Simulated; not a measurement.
# SiC/NbC: a contact from a semiconductor to a metal, part 4 of 5

Aim: where the metal's Fermi level sits in the semiconductor's gap in SiC/NbC, and what the stack passes. The semiconductor is SiC zinc blende(111), undoped, with its far face capped by hydrogen, and the metal is NbC rock salt(111), in direct contact. After relaxation the nearest pair at the metal is Nb–Si at 3.01 Å, at a slant. The common net has a side of 3.097 Å, which strains the semiconductor by +0.0 % and the metal by -2.7 %, against typed lattice constants near PBE's. The first steps treat the bulk crystals alone.

PBE DFT, plane waves, PAW files (the session's first sound run).

So far. Step 4 (Relaxing the interfaces): The largest force component on a free atom ends at 0.0080 eV/Å. At one or more of this run's solves the program warned of density in the dipole ramp over its bound, where dipole, forces and levels can be off. Step 5 (T(E) from the semiconductor into the metal, atomic …): The semiconductor's channels close between -0.80 and +0.60 eV. In the worse lead the potential repeats within 19 meV, which the program lets pass.

### 6. The contact's transmission, atomic planes in the barrier 10, gap between the electrodes 15.13 Å

Level of this step: PBE DFT, plane waves, PAW files; ballistic transmission by layer matching between semi-infinite leads.

System of this step: SiC/NbC. The cell holds 50 atoms: 24 C, 15 Si, 10 Nb and 1 H. Cell: a = 3.097 Å, b = 3.097 Å, c = 91.243 Å, α = 90.0°, β = 90.0°, γ = 120.0°. Regions: left electrode, 20 atoms (10 C and 10 Si); barrier, 10 atoms (5 C and 5 Si); right electrode, 19 atoms (10 Nb and 9 C). Vacuum lies along c.

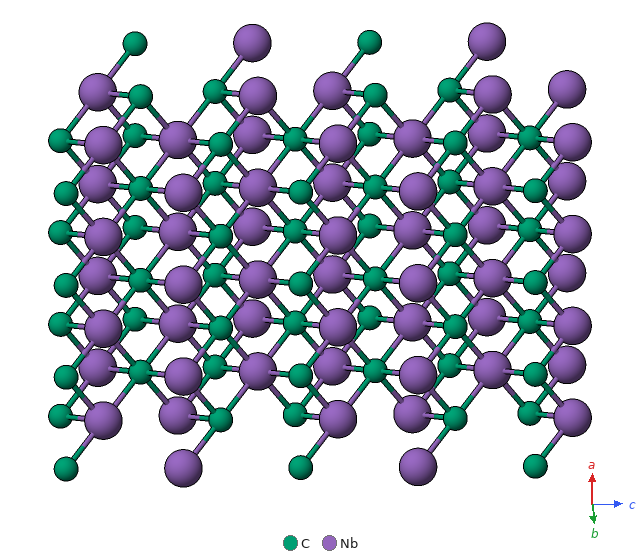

The cell of this step (carbon teal, silicon orange, niobium purple, hydrogen red). Drawn is a stretch of 17 Å of the 63 Å that the atoms span along c, seen along the normal of the ac plane, with neighbouring cells across it.

More semiconductor under the metal, by copies of a relaxed pair of planes.

input.yaml

```yaml
crystal:
  lattice:
    - [3.097, 0.0, 0.0]
    - [-1.5485, 2.6820806755, 0.0]
    - [0.0, 0.0, 91.2425177905]
  atoms:
    - { symbol: C, position: [0.66666667, 0.33333333, 0.165493022] }
    - { symbol: Si, position: [0.0, 0.0, 0.1724208156] }
    - { symbol: C, position: [0.0, 0.0, 0.1932067731] }
    - { symbol: Si, position: [0.33333333, 0.66666667, 0.2001345667] }
    - { symbol: C, position: [0.33333333, 0.66666667, 0.2209205242] }
    - { symbol: Si, position: [0.66666667, 0.33333333, 0.2278483179] }
    - { symbol: C, position: [0.66666667, 0.33333333, 0.2486342754] }
    - { symbol: Si, position: [0.0, 0.0, 0.255562069] }
    - { symbol: C, position: [0.0, 0.0, 0.2763480265] }
    - { symbol: Si, position: [0.33333333, 0.66666667, 0.2832758201] }
    - { symbol: C, position: [0.33333333, 0.66666667, 0.3040617776] }
    - { symbol: Si, position: [0.66666667, 0.33333333, 0.3109895713] }
    - { symbol: C, position: [0.66666667, 0.33333333, 0.3317755288] }
    - { symbol: Si, position: [0.0, 0.0, 0.3387033224] }
    - { symbol: C, position: [0.0, 0.0, 0.3594892799] }
    - { symbol: Si, position: [0.33333333, 0.66666667, 0.3664170735] }
    - { symbol: C, position: [0.33333333, 0.66666667, 0.387203031] }
    - { symbol: Si, position: [0.66666667, 0.33333333, 0.3941308247] }
    - { symbol: C, position: [0.66666667, 0.33333333, 0.4149131207] }
    - { symbol: Si, position: [0.0, 0.0, 0.4218412525] }
    - { symbol: C, position: [0.0, 0.0, 0.4426269295] }
    - { symbol: Si, position: [0.33333333, 0.66666667, 0.4495558168] }
    - { symbol: C, position: [0.33333333, 0.66666667, 0.4703510872] }
    - { symbol: Si, position: [0.66666667, 0.33333333, 0.4772677677] }
    - { symbol: C, position: [0.66666667, 0.33333333, 0.4980873647] }
    - { symbol: Si, position: [0.0, 0.0, 0.5050040452] }
    - { symbol: C, position: [0.0, 0.0, 0.5258236422] }
    - { symbol: Si, position: [0.33333333, 0.66666667, 0.5327403227] }
    - { symbol: C, position: [0.33333333, 0.66666667, 0.5535599197] }
    - { symbol: Si, position: [0.66666667, 0.33333333, 0.561179586] }
    - { symbol: Nb, position: [0.0, 0.0, 0.5876661776] }
    - { symbol: C, position: [0.33333333, 0.66666667, 0.6009483257] }
    - { symbol: Nb, position: [0.66666667, 0.33333333, 0.6156362882] }
    - { symbol: C, position: [0.0, 0.0, 0.6300691928] }
    - { symbol: Nb, position: [0.33333333, 0.66666667, 0.6445020973] }
    - { symbol: C, position: [0.66666667, 0.33333333, 0.6589350019] }
    - { symbol: Nb, position: [0.0, 0.0, 0.6733679064] }
    - { symbol: C, position: [0.33333333, 0.66666667, 0.687800811] }
    - { symbol: Nb, position: [0.66666667, 0.33333333, 0.7022337155] }
    - { symbol: C, position: [0.0, 0.0, 0.7166666201] }
    - { symbol: Nb, position: [0.33333333, 0.66666667, 0.7310995247] }
    - { symbol: C, position: [0.66666667, 0.33333333, 0.7455324292] }
    - { symbol: Nb, position: [0.0, 0.0, 0.7599653338] }
    - { symbol: C, position: [0.33333333, 0.66666667, 0.7743982383] }
    - { symbol: Nb, position: [0.66666667, 0.33333333, 0.7888311429] }
    - { symbol: C, position: [0.0, 0.0, 0.8032640474] }
    - { symbol: Nb, position: [0.33333333, 0.66666667, 0.817696952] }
    - { symbol: C, position: [0.66666667, 0.33333333, 0.8321298565] }
    - { symbol: Nb, position: [0.0, 0.0, 0.8465627611] }
    - { symbol: H, position: [0.66666667, 0.33333333, 0.1534372389] }
kpoints:
  mp_grid: { grid: [12, 12, 1] }
scf:
  occupations: { method: fermi_dirac, width: 0.1 }
  max_iter: 150
hamiltonian:
  xc: pbe
efield:
  axis: 3
  dipole_correction: true
output:
  transmission:
    kmesh: [18, 18]
    e_range: [-2.5, 2.5]
    de: 0.05
    leads: [[8, 10], [39, 41]]
  dos: { projected: true, e_range: [-6, 5], de: 0.05 }
  write_potential: true
  write_density: true
  volumetric_format: npy
```

Launch:

```sh
$ dft run input.yaml --threads 4 --pin off --max-ram 12288MiB --backend cpu --events-out ev --progress --plain --runs-dir out
```

Numbers of over 12 decimals in the logs are rounded to 6 here.

The log of the run:

```text
[...]
Crystal: 50 atoms, lattice volume = 757.897 Å³
Basis set: ecut = 420 eV, 14741 PW (Γ)
Bands: 194, of which v1, the nominal top of the filled ones, is band 144 counted from 1 (143 counted from 0)
Symmetry: 6 space group operations
[...]
k-points: 19 of 144 (time reversal used)
[...]
SCF iter   1: F=—  HF=-61112.868787 eV  |F-HF|=—  |Δ(HF+E_count)|=         —  Δρ=6.23e-3  dr2=1.76e1  ethr=1.77e-3  p=-0.105 e·Å  D=-2.50e-2 V/Å  ΔV_dip=2.28 eV  dr2_dipole=5.13e-3  V_vac-E_F(+/−)=4.54/2.26 eV  ⟨swp⟩=10.4  Hψ=20171  notcnv=0  defer=158
[...]
SCF iter  22: F=-61112.691326 eV  HF=-61112.691326 eV  |F-HF|=5.19e-8  |Δ(HF+E_count)|=   1.01e-9  Δρ=1.32e-6  dr2=5.00e-8  ethr=3.48e-11  p=-0.057 e·Å  D=-1.35e-2 V/Å  ΔV_dip=1.23 eV  dr2_dipole=1.17e-8  V_vac-E_F(+/−)=4.63/3.40 eV  ⟨swp⟩=27.1  Hψ=14628  notcnv=0
SCF 1 converged in 22 iterations: F = -61112.691326 eV  dr2 = 5.00e-8
[...]
transmission: 253 of 2516 steps passed
transmission: 505 of 2516 steps passed
[...]
transmission: 2516 of 2516 steps passed
[...]
SCF converged after 22 iterations
Free energy (F): -61112.691326 eV
[...]
Internal energy: -61112.389491 eV  (E = F + TS)
E sigma→0 (E₀):  -61112.540408 eV
Entropy (-TS):   -0.301834 eV (-6.037 meV/atom)
Fermi energy:    8.462135 eV
Dipole field:    D = -0.013600 V/Å  (p = -0.056963 e·Å, saw-weighted, corrected)
Work function:   Φ+ = 4.6336 eV   Φ− = 3.3927 eV
[...]
--- Band table (eV; the first three rows and the last of 19) ---
  k-point 0: bands = [... 140 lower, 7.9489, 7.9489, 8.0095, 8.0373, 8.0373, 8.2645, 8.3787, 8.3787, ... 46 higher]
  k-point 1: bands = [... 140 lower, 7.6820, 7.8281, 7.8458, 7.9841, 8.2119, 8.2165, 8.5013, 8.6498, ... 46 higher]
  k-point 2: bands = [... 140 lower, 7.4946, 7.7465, 8.0305, 8.0450, 8.2183, 8.3355, 8.5132, 8.7096, ... 46 higher]
  k-point 18: bands = [... 140 lower, 9.3341, 9.3709, 9.4061, 9.4305, 9.4966, 9.5587, 9.6461, 9.7053, ... 46 higher]
--- Transmission ---
  basis      : 73 plane waves across, 68 finite elements along
  points     : 37, standing for a mesh of 18 x 18
[...]
channels       : 0.000000e0 a spin
[...]
slowest decay  : 0.1879 /Å at (0.5000, 0.0000)
  crystal 1  : Nb1C1, at the sites [39, 41], period 2.6338 Å, over 22.39 Å; its Hamiltonian steps by up to 28.6 meV: too much for a lead, lay more layers or, if its atoms are ordered, name the step of that order
[...]
channels       : 1.092593e0 a spin
[...]
slowest decay  : 0.1295 /Å at (0.3333, 0.2778)
  junction   : crystal 0 to crystal 1, 34.06 to 66.58 Å
    transmission   : 0.000000e0 a spin
[...]
```

It took 7.4 min on 4 threads of Arm Neoverse V1, shared host; peak memory 4.8 GiB.

This step gave:

| Quantity | Value |
| --- | --- |
| free energy | -61112.6913 eV |
| Fermi energy | 8.462 eV |
| potential step in the lower lead | 0.6 meV |
| potential step in the upper lead | 28.6 meV |
| work function, lower face | 3.393 eV |
| dipole along the normal | -0.05696 e·Å |
| dipole's counter field | -0.01360 V/Å |

One spin. Table of transmission, zone mean by energy, zero at the Fermi level:

| energy (eV) | transmission, zone mean |
| --- | --- |
| -2.5000 | 0.0798 |
| -2.2500 | 0.0472 |
| -2.0000 | 0.0242 |
| -1.7500 | 0.0544 |
| -1.6500 | 0.0557 |
| -1.5000 | 0.0717 |
| -1.2500 | 0.145 |
| -1.2000 | 0.156 |
| -1.0000 | 0.0248 |
| -0.7500 | 0 |
| -0.5000 | 0 |
| -0.2500 | 0 |
| 0.0000 | 0 |
| 0.2500 | 0 |
| 0.5000 | 0 |
| 0.7500 | 0.00218 |
| 1.0000 | 0.00463 |
| 1.2500 | 0.0104 |
| 1.5000 | 0.0126 |
| 1.7500 | 0.0451 |
| 2.0000 | 0.0972 |
| 2.2500 | 0.111 |
| 2.5000 | 0.123 |

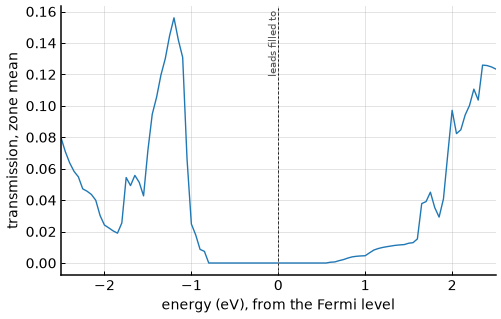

Transmission, zone mean, plotted against energy.

One spin. Table of open channels, zone mean by energy, zero at the Fermi level:

| energy (eV) | lower lead | upper lead |
| --- | --- | --- |
| -2.5000 | 1.58 | 0.704 |
| -2.2500 | 1.41 | 0.444 |
| -2.0000 | 1.30 | 0.389 |
| -1.7500 | 0.935 | 0.389 |
| -1.5000 | 0.620 | 0.404 |
| -1.2500 | 0.435 | 0.562 |
| -1.0000 | 0.157 | 0.75 |
| -0.7500 | 0 | 0.917 |
| -0.5000 | 0 | 0.966 |
| -0.2500 | 0 | 1.15 |
| 0.0000 | 0 | 1.09 |
| 0.2500 | 0 | 1.31 |
| 0.5000 | 0 | 1.40 |
| 0.7500 | 0.0278 | 1.47 |
| 1.0000 | 0.0648 | 1.73 |
| 1.2500 | 0.139 | 1.71 |
| 1.5000 | 0.213 | 1.49 |
| 1.7500 | 0.306 | 1.84 |
| 2.0000 | 0.343 | 2.16 |
| 2.2500 | 0.472 | 1.70 |
| 2.5000 | 0.528 | 1.48 |

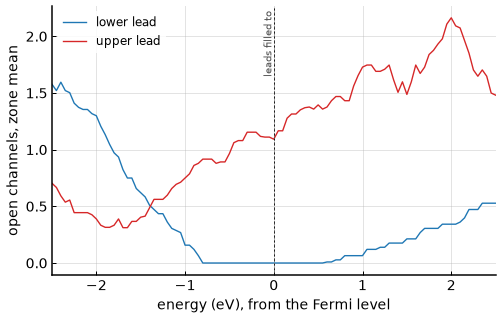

Open channels, zone mean, plotted against energy.

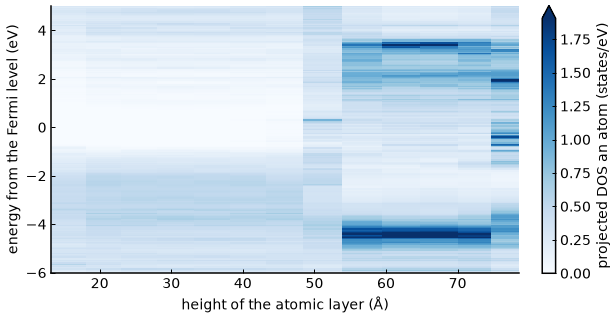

Projected DOS an atom over height of the atomic layer and energy from the Fermi level. Layers: H C Si C Si C Si C Si C Si C Si C Si C Si C Si C Si C Si C Si C Si C Si C Si Nb C Nb C Nb C Nb C Nb C Nb C Nb C Nb C Nb C Nb; projections on atoms miss part of the total, and the computed bands can run out at the top of the range; a column is the mean of 4 neighbouring layers, the last of those left over.

The semiconductor's channels close between -0.85 and +0.60 eV. In the worse lead the potential repeats within 29 meV, which the program flags as too much for a lead, so the metal lead, which has this step, is on the short side.

### 7. The contact's transmission, atomic planes in the barrier 14, gap between the electrodes 20.19 Å

System of this step: SiC/NbC. The cell holds 54 atoms: 26 C, 17 Si, 10 Nb and 1 H. Cell: a = 3.097 Å, b = 3.097 Å, c = 96.304 Å, α = 90.0°, β = 90.0°, γ = 120.0°. Regions: left electrode, 20 atoms (10 C and 10 Si); barrier, 14 atoms (7 C and 7 Si); right electrode, 19 atoms (10 Nb and 9 C). Vacuum lies along c.

More semiconductor under the metal, by copies of a relaxed pair of planes.

input.yaml

```yaml
crystal:
  lattice:
    - [3.097, 0.0, 0.0]
    - [-1.5485, 2.6820806755, 0.0]
    - [0.0, 0.0, 96.3039733724]
  atoms:
    - { symbol: C, position: [0.66666667, 0.33333333, 0.156795192] }
    - { symbol: Si, position: [0.0, 0.0, 0.1633588811] }
    - { symbol: C, position: [0.0, 0.0, 0.1830523894] }
    - { symbol: Si, position: [0.33333333, 0.66666667, 0.1896160784] }
    - { symbol: C, position: [0.33333333, 0.66666667, 0.2093095867] }
    - { symbol: Si, position: [0.66666667, 0.33333333, 0.2158732757] }
    - { symbol: C, position: [0.66666667, 0.33333333, 0.235566784] }
    - { symbol: Si, position: [0.0, 0.0, 0.242130473] }
    - { symbol: C, position: [0.0, 0.0, 0.2618239813] }
    - { symbol: Si, position: [0.33333333, 0.66666667, 0.2683876703] }
    - { symbol: C, position: [0.33333333, 0.66666667, 0.2880811786] }
    - { symbol: Si, position: [0.66666667, 0.33333333, 0.2946448677] }
    - { symbol: C, position: [0.66666667, 0.33333333, 0.3143383759] }
    - { symbol: Si, position: [0.0, 0.0, 0.320902065] }
    - { symbol: C, position: [0.0, 0.0, 0.3405955732] }
    - { symbol: Si, position: [0.33333333, 0.66666667, 0.3471592623] }
    - { symbol: C, position: [0.33333333, 0.66666667, 0.3668527706] }
    - { symbol: Si, position: [0.66666667, 0.33333333, 0.3734164596] }
    - { symbol: C, position: [0.66666667, 0.33333333, 0.3931064988] }
    - { symbol: Si, position: [0.0, 0.0, 0.3996705083] }
    - { symbol: C, position: [0.0, 0.0, 0.4193637508] }
    - { symbol: Si, position: [0.33333333, 0.66666667, 0.425928476] }
    - { symbol: C, position: [0.33333333, 0.66666667, 0.4456308078] }
    - { symbol: Si, position: [0.66666667, 0.33333333, 0.4521839677] }
    - { symbol: C, position: [0.66666667, 0.33333333, 0.4719093475] }
    - { symbol: Si, position: [0.0, 0.0, 0.4784625074] }
    - { symbol: C, position: [0.0, 0.0, 0.4981878872] }
    - { symbol: Si, position: [0.33333333, 0.66666667, 0.5047410472] }
    - { symbol: C, position: [0.33333333, 0.66666667, 0.524466427] }
    - { symbol: Si, position: [0.66666667, 0.33333333, 0.5310195869] }
    - { symbol: C, position: [0.66666667, 0.33333333, 0.5507449667] }
    - { symbol: Si, position: [0.0, 0.0, 0.5572981267] }
    - { symbol: C, position: [0.0, 0.0, 0.5770235064] }
    - { symbol: Si, position: [0.33333333, 0.66666667, 0.5842427054] }
    - { symbol: Nb, position: [0.66666667, 0.33333333, 0.6093372391] }
    - { symbol: C, position: [0.0, 0.0, 0.6219213162] }
    - { symbol: Nb, position: [0.33333333, 0.66666667, 0.6358373223] }
    - { symbol: C, position: [0.66666667, 0.33333333, 0.6495116756] }
    - { symbol: Nb, position: [0.0, 0.0, 0.6631860288] }
    - { symbol: C, position: [0.33333333, 0.66666667, 0.6768603821] }
    - { symbol: Nb, position: [0.66666667, 0.33333333, 0.6905347353] }
    - { symbol: C, position: [0.0, 0.0, 0.7042090886] }
    - { symbol: Nb, position: [0.33333333, 0.66666667, 0.7178834418] }
    - { symbol: C, position: [0.66666667, 0.33333333, 0.7315577951] }
    - { symbol: Nb, position: [0.0, 0.0, 0.7452321483] }
    - { symbol: C, position: [0.33333333, 0.66666667, 0.7589065015] }
    - { symbol: Nb, position: [0.66666667, 0.33333333, 0.7725808548] }
    - { symbol: C, position: [0.0, 0.0, 0.786255208] }
    - { symbol: Nb, position: [0.33333333, 0.66666667, 0.7999295613] }
    - { symbol: C, position: [0.66666667, 0.33333333, 0.8136039145] }
    - { symbol: Nb, position: [0.0, 0.0, 0.8272782678] }
    - { symbol: C, position: [0.33333333, 0.66666667, 0.840952621] }
    - { symbol: Nb, position: [0.66666667, 0.33333333, 0.8546269743] }
    - { symbol: H, position: [0.66666667, 0.33333333, 0.1453730257] }
kpoints:
  mp_grid: { grid: [12, 12, 1] }
scf:
  occupations: { method: fermi_dirac, width: 0.1 }
  max_iter: 150
hamiltonian:
  xc: pbe
efield:
  axis: 3
  dipole_correction: true
output:
  transmission:
    kmesh: [18, 18]
    e_range: [-2.5, 2.5]
    de: 0.05
    leads: [[8, 10], [43, 45]]
  dos: { projected: true, e_range: [-6, 5], de: 0.05 }
  write_potential: true
  write_density: true
  volumetric_format: npy
```

The log of the run:

```text
[...]
Crystal: 54 atoms, lattice volume = 799.940 Å³
Basis set: ecut = 420 eV, 15549 PW (Γ)
Bands: 206, of which v1, the nominal top of the filled ones, is band 152 counted from 1 (151 counted from 0)
Symmetry: 6 space group operations
[...]
k-points: 19 of 144 (time reversal used)
[...]
points     : 37, standing for a mesh of 18 x 18
[...]
channels       : 0.000000e0 a spin
[...]
slowest decay  : 0.1840 /Å at (0.5000, 0.0000)
[...]
channels       : 1.092593e0 a spin
[...]
slowest decay  : 0.1311 /Å at (0.3333, 0.2778)
  junction   : crystal 0 to crystal 1, 36.59 to 69.26 Å
    transmission   : 0.000000e0 a spin
[...]
[key lines of the parts left out:]
SCF converged after 22 iterations
Free energy (F): -62887.010768 eV
Fermi energy:    8.560947 eV
Dipole field:    D = -0.013198 V/Å  (p = -0.058344 e·Å, saw-weighted, corrected)
Work function:   Φ+ = 4.6354 eV   Φ− = 3.3644 eV
```

Wall time 9.4 min (4 threads); peak memory 5.3 GiB; 37 min of CPU time.

One spin. Transmission, zone mean against energy, zero at the Fermi level:

| energy (eV) | transmission, zone mean |
| --- | --- |
| -2.5000 | 0.0793 |
| -2.2500 | 0.0470 |
| -2.0000 | 0.0253 |
| -1.7500 | 0.0505 |
| -1.6500 | 0.0554 |
| -1.5000 | 0.0742 |
| -1.3000 | 0.131 |
| -1.2500 | 0.116 |
| -1.1500 | 0.139 |
| -1.0000 | 0.0276 |
| -0.7500 | 0 |
| -0.5000 | 0 |
| -0.2500 | 0 |
| 0.0000 | 0 |
| 0.2500 | 0 |
| 0.5000 | 0 |
| 0.7500 | 0.00220 |
| 1.0000 | 0.00487 |
| 1.2500 | 0.00995 |
| 1.5000 | 0.0129 |
| 1.7500 | 0.0429 |
| 2.0000 | 0.0956 |
| 2.2500 | 0.110 |
| 2.5000 | 0.126 |

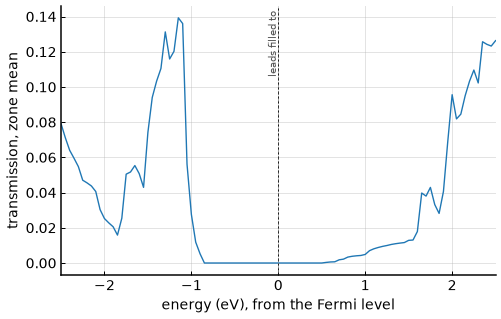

Transmission, zone mean, plotted against energy.

The semiconductor's channels close between -0.85 and +0.55 eV. In the worse lead the potential repeats within 19 meV, which the program lets pass.

### 8. The series together

Times are for 4 threads of Arm Neoverse V1, shared host. Results by setting:

| no. | gap between the electrodes (Å) | potential step in the lower lead (meV) | time | memory (GiB) |
| --- | --- | --- | --- | --- |
| 1 | 10.07 | 1.2 | 6.4 min | 4.4 |
| 2 | 15.13 | 0.6 | 7.4 min | 4.8 |
| 3 | 20.19 | 2.2 | 9.4 min | 5.3 |

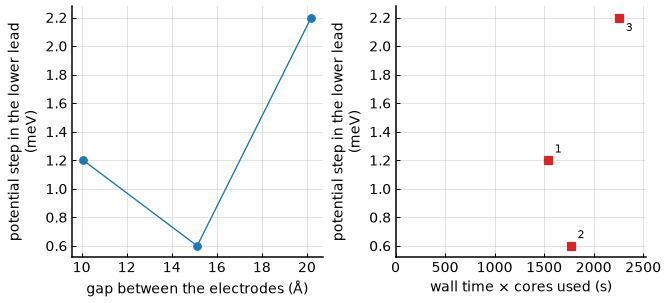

The series as plots; the last panel sets the first result against cost, with the runs numbered as in the table.

The runs together. Transmission, zone mean against energy, zero at the Fermi level:

| energy (eV) | 10.07 | 15.13 | 20.19 |
| --- | --- | --- | --- |
| -2.5000 | 0.0798 | 0.0798 | 0.0793 |
| -2.2500 | 0.0470 | 0.0472 | 0.0470 |
| -2.0000 | 0.0246 | 0.0242 | 0.0253 |
| -1.7500 | 0.0566 | 0.0544 | 0.0505 |
| -1.5000 | 0.0685 | 0.0717 | 0.0742 |
| -1.2500 | 0.159 | 0.145 | 0.116 |
| -1.2000 | 0.147 | 0.156 | 0.120 |
| -1.1500 | 0.137 | 0.142 | 0.139 |
| -1.0000 | 0.0358 | 0.0248 | 0.0276 |
| -0.7500 | 0 | 0 | 0 |
| -0.5000 | 0 | 0 | 0 |
| -0.2500 | 0 | 0 | 0 |
| 0.0000 | 0 | 0 | 0 |
| 0.2500 | 0 | 0 | 0 |
| 0.5000 | 0 | 0 | 0 |
| 0.7500 | 0.00182 | 0.00218 | 0.00220 |
| 1.0000 | 0.00459 | 0.00463 | 0.00487 |
| 1.2500 | 0.0104 | 0.0104 | 0.00995 |
| 1.5000 | 0.0122 | 0.0126 | 0.0129 |
| 1.7500 | 0.0441 | 0.0451 | 0.0429 |
| 2.0000 | 0.0968 | 0.0972 | 0.0956 |
| 2.2500 | 0.108 | 0.111 | 0.110 |
| 2.5000 | 0.125 | 0.123 | 0.126 |

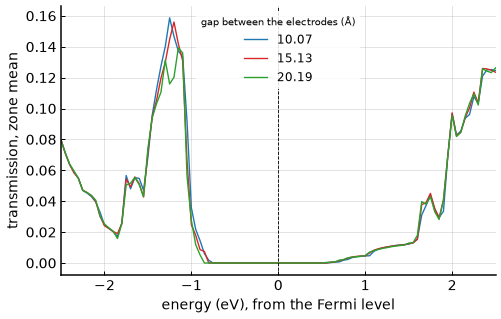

Transmission, zone mean, plotted against energy.

(Part 4 of 5 ends here.)

[Logs are printed without paths, hosts, clocks, repeated set-up lines and the standing remarks that a program may print on its own settings, such as how far it seeks lower states.]

[Hosts, paths, dates, database ids (printed as entryN), source tags and the programs' standing remarks are cut or masked in the printed files.]
